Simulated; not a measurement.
# Si(111) ending in F: the two faces of one slab

A Si(111) slab of 6 atomic planes whose upper face ends in F on 50 % of the surface atoms and hydrogen on the rest, and whose lower face ends in hydrogen (a = 3.840 Å in the plane for the 1 × 1 cell; the run's own cell, to which the k-points belong, is 2 × 2). Each panel weighs the states by their share in the outer region on that side and the vacuum beyond, unfolded onto the zone of the 1 × 1 surface cell. Computed with PBE (a plane-wave cutoff of 420 eV and 3 × 3 × 1 k-points). Zero is the highest filled state on the path.

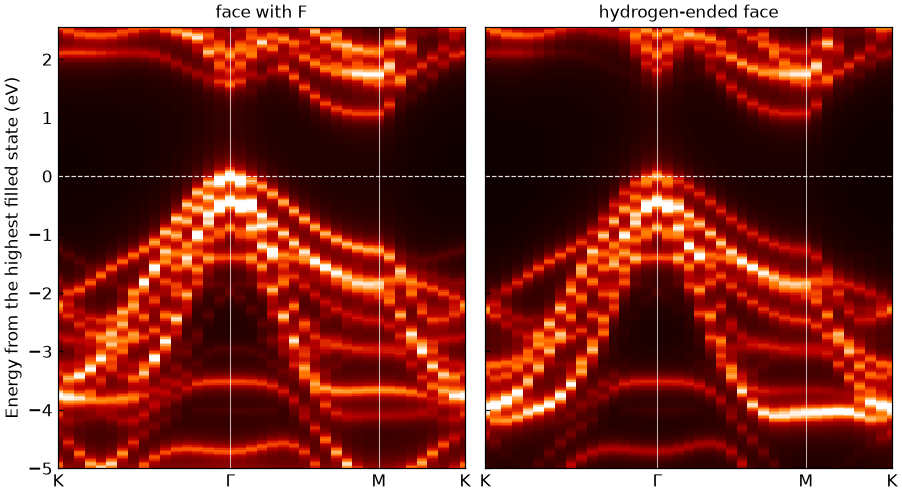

Some levels keep to one side. These, for example, have over 60 % of the weight in the outer layers of one face and under 10 % in those of the other:

| held by | point | energy (eV) | share there (%) | share at the other face (%) |
| --- | --- | --- | --- | --- |
| face with F | K | −3.76 | 82 | 7 |
| face with F | K | −4.95 | 71 | 2 |
| face with F | K | −2.76 | 73 | 8 |
| hydrogen-ended face | K | −3.95 | 90 | 4 |
| hydrogen-ended face | M | −4.02 | 88 | 3 |

For comparison, half of the levels shown have more than 32 % of their weight in the outer layers with F and more than 30 % in those of the other face. In so thin a slab bulk bands appear as separate lines too, which reach both faces. For this picture levels are drawn 160 meV wide (full width at half height); bright means much weight. Each panel has its own colour scale. Spin–orbit coupling is left out.

Cost of the run (SCF, states at listed k-points and DOS, PBE, Si12H3F, 32 atoms, k-mesh 3×3×1, cutoff 420 eV): 6.5 min of wall time on 4 threads of Intel Xeon at 2.50GHz (Skylake/Cascade Lake), shared host.
